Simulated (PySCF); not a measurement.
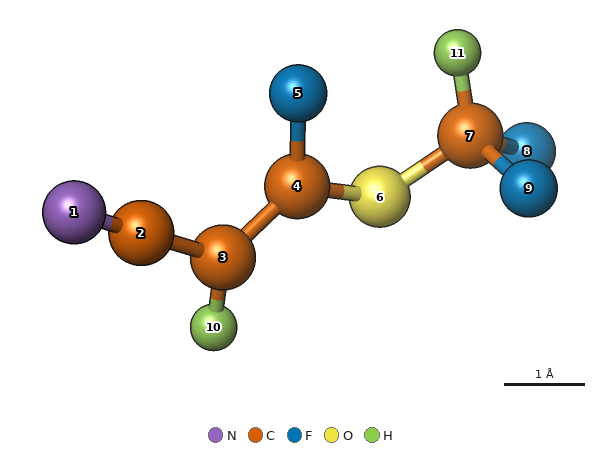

Figure 1. The input geometry (ball-and-stick view, seen at a tilt; atoms are numbered from 1 in the order of the input). Bond lengths as drawn: C–C 1.34 to 1.39 Å, C–F 1.32 to 1.36 Å, C–H 1.04 to 1.07 Å, C–N 1.15 Å and C–O 1.35 to 1.39 Å.

## NMR shielding calculation of C$_{4}$H$_{2}$F$_{3}$NO

C$_{4}$H$_{2}$F$_{3}$NO, computed with GIAO PBE0/pcSseg-1 NMR shielding, non-relativistic, gas phase (PySCF 2.14.0).

The geometry comes from this level: GFN2-xTB, MD frame at 425 fs, 200 K. It belongs to a series of runs on one base structure; here: MD frame at 425 fs, 200 K. Figures and captions count atoms from 1; the log counts them from 0 in places.

The input
```
{"job": {"kind": "nmr", "xc": "PBE0", "basis": "pcSseg-1", "pop": false}, "charge": 0, "multiplicity": 1}
N      3.540300     0.000300     1.599000
C      2.611600    -0.561800     1.227700
C      1.479600    -1.241100     0.781600
C      0.257300    -0.681400     0.787000
F      0.156000     0.595400     1.106100
O     -0.927900    -1.201100     0.407400
C     -1.939700    -0.373000    -0.050200
F     -3.038200    -1.172400    -0.096600
F     -1.673600    -0.193400    -1.351000
H      1.585600    -2.267700     0.654000
H     -2.115700     0.513400     0.525700
```

The first line tells a small driver script what to run in PySCF; the rest is the geometry in Å.

Hardware: 1 CPU thread, shared host.

Launched with:
```bash
OMP_NUM_THREADS=1 python <driver script> task.json out
```

What the program printed
```
coarse grid: 10992 points
cycle   1  E = -582.1166499636  dE =  1.783e+00  |g| = 1.069e+00  |ddm| = 3.168e+00
cycle   2  E = -581.6653228586  dE =  4.513e-01  |g| = 1.844e+00  |ddm| = 1.948e+00
cycle   3  E = -582.3149501906  dE = -6.496e-01  |g| = 3.264e-01  |ddm| = 1.475e+00
cycle   4  E = -582.3348304080  dE = -1.988e-02  |g| = 1.132e-01  |ddm| = 2.791e-01
cycle   5  E = -582.3370782636  dE = -2.248e-03  |g| = 4.403e-02  |ddm| = 9.680e-02
cycle   6  E = -582.3374797988  dE = -4.015e-04  |g| = 8.829e-03  |ddm| = 3.600e-02
cycle   7  E = -582.3374944919  dE = -1.469e-05  |g| = 2.788e-03  |ddm| = 7.240e-03
cycle   8  E = -582.3374961158  dE = -1.624e-06  |g| = 5.154e-04  |ddm| = 2.138e-03
final grid: 112592 points
cycle   9  E = -582.4202707619  dE = -4.468e-05  |g| = 1.016e-02  |ddm| = 2.466e-02
cycle  10  E = -582.4202520443  dE =  1.872e-05  |g| = 1.470e-02  |ddm| = 1.337e-02
cycle  11  E = -582.4202884228  dE = -3.638e-05  |g| = 1.228e-03  |ddm| = 8.292e-03
cycle  12  E = -582.4202886971  dE = -2.743e-07  |g| = 4.870e-04  |ddm| = 1.114e-03
cycle  13  E = -582.4202887372  dE = -4.001e-08  |g| = 1.525e-04  |ddm| = 3.671e-04
cycle  14  E = -582.4202887404  dE = -3.258e-09  |g| = 9.645e-05  |ddm| = 1.422e-04
cycle  15  E = -582.4202887423  dE = -1.866e-09  |g| = 1.242e-05  |ddm| = 7.161e-05
cycle  16  E = -582.4202887423  dE = -2.660e-11  |g| = 5.982e-06  |ddm| = 1.236e-05
```

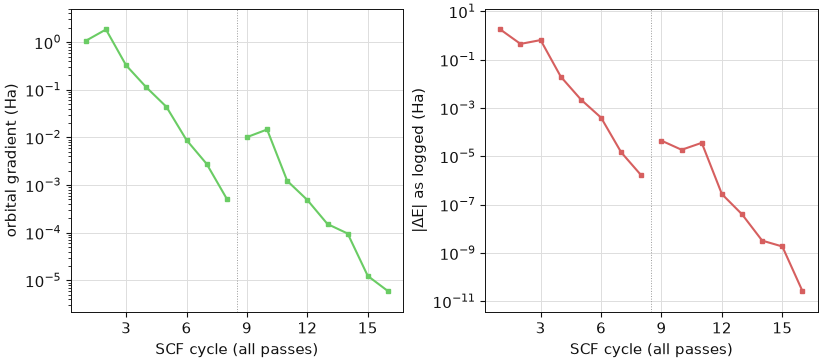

Figure 2. Convergence of the self-consistent field: orbital gradient and size of the energy change against the SCF cycle. The dotted line marks the change from a coarse to the final integration grid. The first 8 cycles use a coarse grid, the final grid takes over at cycle 9, and the field converges after 16 cycles in all.

```
converged SCF energy = -582.4202887423

GIAO shielding tensors (ppm)
atom      isotropic    diamagn.    paramagn.     s11        s22        s33       span
  0 N      -65.619     339.472    -405.091   -231.893   -191.594    226.629    458.522
  1 C       70.697     258.804    -188.106    -44.484    -37.620    294.196    338.680
  2 C      124.541     253.929    -129.388     64.228    144.446    164.948    100.720
  3 C       10.820     250.888    -240.068    -89.139     56.700     64.898    154.037
  4 F      240.135     476.910    -236.775    146.337    267.049    307.019    160.682
  5 O      131.486     397.679    -266.193     80.450    146.647    167.363     86.913
  6 C       64.303     237.875    -173.573     49.510     63.948     79.449     29.938
  7 F      261.803     466.966    -205.163    150.757    284.291    350.360    199.604
  8 F      249.891     474.447    -224.556    167.939    253.471    328.264    160.326
  9 H       28.414      28.660      -0.246     24.127     29.676     31.439      7.312
 10 H       24.861      28.063      -3.201     21.256     25.721     27.607      6.352
```

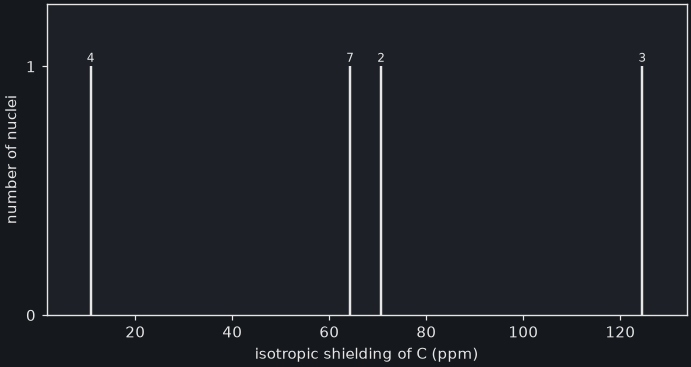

Figure 3. Isotropic shieldings of the carbon nuclei in this fixed geometry, labelled by atom number; shielding grows to the right, so chemical shift grows to the left. The least shielded is C4 (10.8 ppm), the most shielded C3 (124.5 ppm).

Results in brief

| quantity | value |
| --- | --- |
| outcome | converged |
| total energy | −582.420289 hartree |
| HOMO | −8.11 eV |
| LUMO | −1.58 eV |
| dipole moment | 3.25 D |
| isotropic shielding, N | −65.6 ppm |
| isotropic shielding, C | 10.8 to 124.5 ppm |
| isotropic shielding, F | 240.1 to 261.8 ppm |
| isotropic shielding, O | 131.5 ppm |
| isotropic shielding, H | 24.9 to 28.4 ppm |
| wall time | 45 s |
| peak memory | 0.75 GiB |

Hardware: one thread of Intel Xeon at 2.5 GHz. The machine was shared with other jobs.
